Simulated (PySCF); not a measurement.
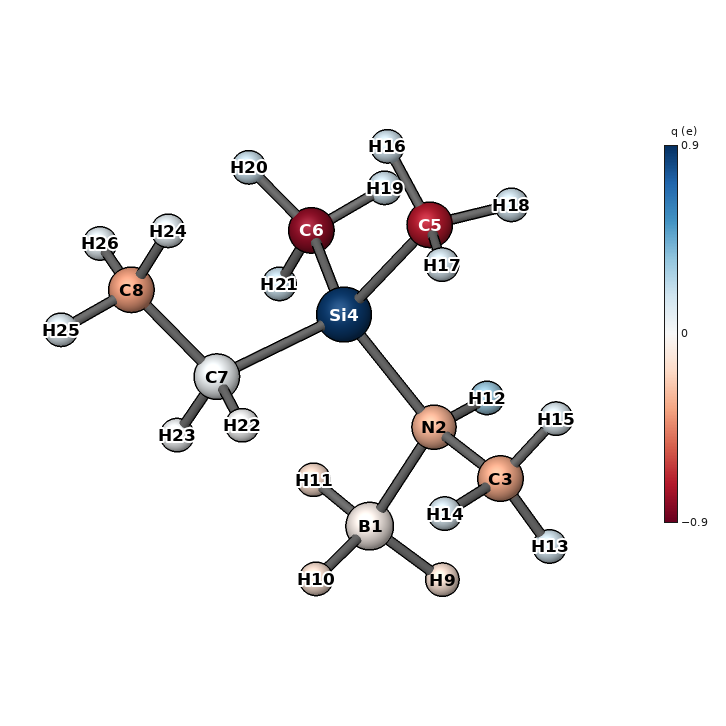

Atoms are coloured by their ESP-fitted charges. The geometry was computed by an optimisation with GFN2-xTB. No frequency run is at hand to confirm it as a minimum. Level of theory: PBE0/pcSseg-1, gas phase (PySCF 2.14.0).

> Which atom carries the highest charge (most positive or least negative)?

Si4 (0.87 e).

> And the lowest?

C6 (−0.80 e).

Give the ESP-fitted charges atom by atom.

| atom | value (e) |
| --- | --- |
| B1 | −0.05 |
| N2 | −0.31 |
| C3 | −0.34 |
| Si4 | 0.87 |
| C5 | −0.72 |
| C6 | −0.80 |
| C7 | 0.04 |
| C8 | −0.38 |
| H9 | −0.13 |
| H10 | −0.14 |
| H11 | −0.15 |
| H12 | 0.33 |
| H13 | 0.16 |
| H14 | 0.14 |
| H15 | 0.12 |
| H16 | 0.17 |
| H17 | 0.15 |
| H18 | 0.16 |
| H19 | 0.18 |
| H20 | 0.19 |
| H21 | 0.20 |
| H22 | 0.01 |
| H23 | 0.02 |
| H24 | 0.08 |
| H25 | 0.11 |
| H26 | 0.09 |

The geometry is semi-empirical. Around B, Si such bond lengths and angles can be off by a tenth of an ångström or more and by several degrees, and values that hang on the shape move with them.

Time and hardware: the PBE0/pcSseg-1 NMR shielding run behind this (26 atoms in its input) took 50 s of wall time on one thread of Arm Neoverse V2, with a peak memory of 1.1 GiB. The host was shared with other jobs.
